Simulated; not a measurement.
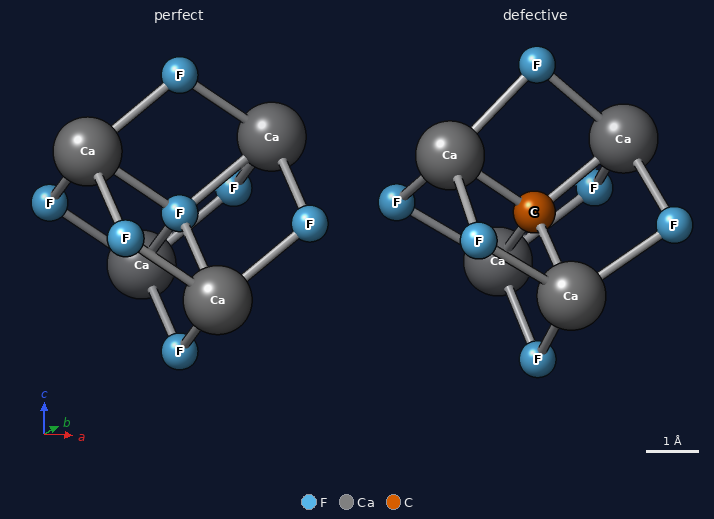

Left: perfect CaF2. Right: the same region with one point defect, after relaxing the atoms in a supercell of 96 sites. A ball-and-stick model of the atoms within 3.8 Å of one point, seen slightly off an axis.

These are results of DFT, PBEsol, PAW, plane waves, not measurements. (plane-wave cutoff 420 eV; k-point mesh 1 × 1 × 1; mesh shifted by (0.25, 0.25, 0.25); collinear spin) Fermi-Dirac smearing of 0.01 eV. A uniform background neutralises the charged cell. The axes drawn are those of the host's conventional cell.

Q: What kind of defect was made?

A: A fluorine atom is replaced by carbon.

The charge state of the cell is −2.

Q: How does the lattice respond?

A: In the host the F atom has 4 Ca at 2.35 Å, 6 F at 2.71 Å; the C atom ends with 4 Ca at 2.15 to 2.27 Å. Of the host's atoms, a fluorine atom moves furthest from its site, by 0.21 Å. The C atom itself moves 0.06 Å from where it was put. The cell's net moment is 1.00 μB.

Limits of the set-up: the cell is charged, on a uniform background, and energies carry no finite-size correction.

Timing: the PBEsol relaxation behind this (96 atoms in its input) took 8.6 s of wall time on one NVIDIA GB200 GPU, with 8 threads of Arm Neoverse V2. The machine was shared, so the time is rough. The program was a development build.
